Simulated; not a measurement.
**BH$_{7}$N$_{2}$Si: density, localisation and related maps**

The calculation's input:

```
crystal:
  periodic: [false, false, false]
  atoms:
    - { symbol: "N", position_ang: [-0.8381, 1.513, 0.3059] }
    - { symbol: B, position_ang: [-0.0769, 0.2682, 0.3098] }
    - { symbol: "N", position_ang: [0.3543, -0.326, 1.6192] }
    - { symbol: Si, position_ang: [0.4658, -0.5856, -1.3699] }
    - { symbol: H, position_ang: [-1.8189, 1.3167, -0.1279] }
    - { symbol: H, position_ang: [-1.0491, 1.8623, 1.2837] }
    - { symbol: H, position_ang: [1.4554, -0.3957, 1.5995] }
    - { symbol: H, position_ang: [0.0507, -1.2843, 1.6726] }
    - { symbol: H, position_ang: [-0.1578, 0.1939, -2.4457] }
    - { symbol: H, position_ang: [-0.1651, -1.9547, -1.3584] }
    - { symbol: H, position_ang: [1.8451, -0.6649, -1.4683] }
basis:
  gaussian: { orbitals: "6-31G" }
hamiltonian:
  xc: blyp
  dispersion: d4
relax:
  f_tol: 0.02
  max_steps: 50
output:
  orbitals: {}
```

Launched as:

```sh
dft run input.yaml --threads 1 --pin off --max-ram 2048MiB --backend cpu --events-out ev --progress --plain --runs-dir out
```

The fields are those of the run's last geometry, not of the input's.

Computed with an electronic-structure code, RKS BLYP-D4/6-31G.

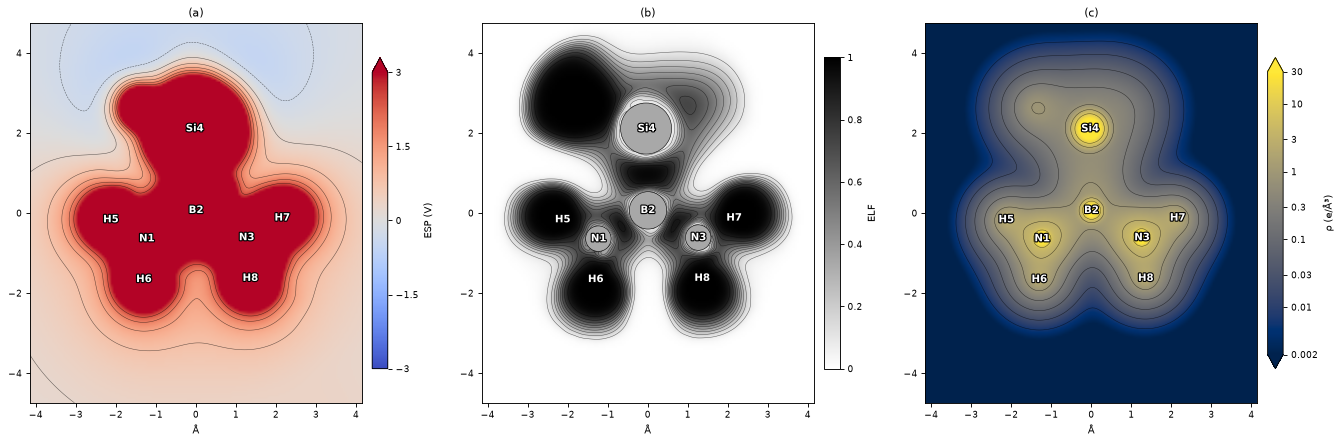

Figure 1. (a) molecular electrostatic potential; (b) electron localisation function; (c) total electron density on the plane of atoms N1, B2 and N3. Grey discs cover the atomic cores in the ELF map.

**Read the bonding off the picture.**

- The plane passes through N, B, Si and H nuclei.
- B–N (1.43 Å): ρ is about 1.7 e/Å³ halfway; the ELF peaks at about 0.90 between the atoms (a polar covalent bond).
- Si–B (2.05 Å): ρ is about 0.68 e/Å³ halfway; the ELF peaks at about 1 between the atoms; a covalent bond.
- N–H (1.02 Å): ρ at the midpoint is about 2.7 e/Å³; the ELF climbs to about 1 towards the hydrogen, as it does in any bond to H: an ordinary covalent bond to hydrogen.
- In this plane, outside the dense part of the molecule, the potential is most negative (−0.5 V) near H9, which lies off the plane.

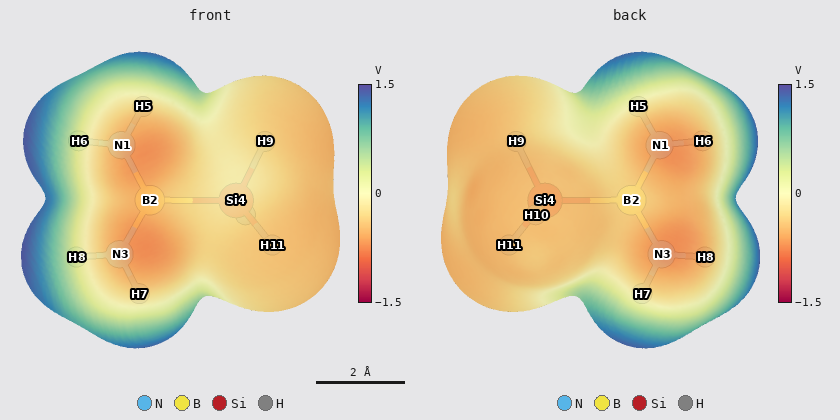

Figure 2. The molecular electrostatic potential painted on the density surface at 0.001 e/bohr³, seen from the front and from behind; the colour scale runs from red (negative) to blue (positive).

**Which sites attract a positive test charge, and which a negative one?**

A positive charge is drawn to the negative regions and a negative charge to the positive ones. The most negative region (about −0.7 V) lies over N1 and N3, the most positive (about +1.4 V) over H6 and H8.

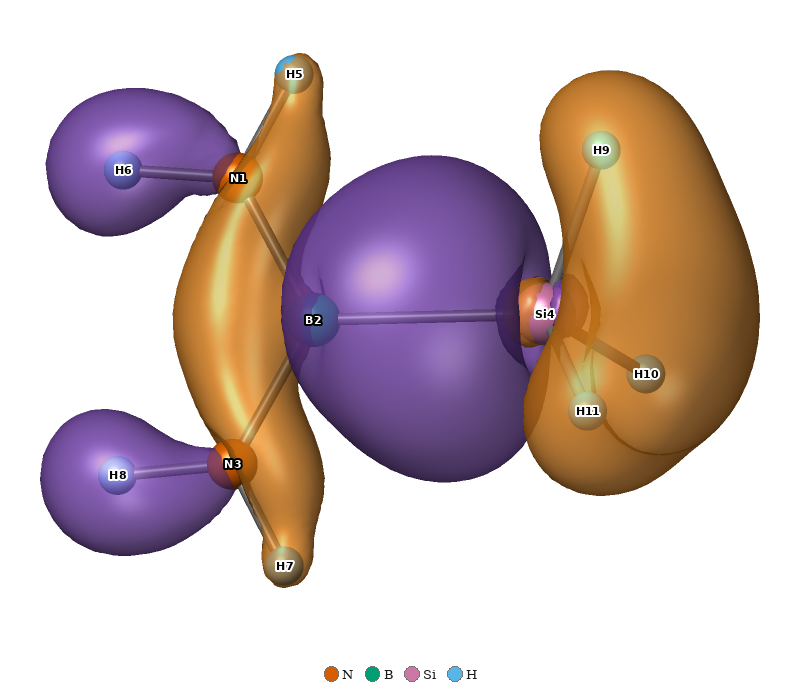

Figure 3. The HOMO−1 at ±0.08 Å⁻³ᐟ² (orange and purple are the two phases), seen at a tilt.

**Where does this orbital lie, and at what energy?**

It lies mainly on Si4 (about 40 %) and B2 (about 30 %). Its energy is −6.43 eV.

Timing: the BLYP-D4/6-31G relaxation behind this (11 atoms in its input) took 59 s of wall time on one thread of Arm Neoverse N1, with a peak memory of 0.13 GiB. The host was shared, so the time is rough. The program was a development build.
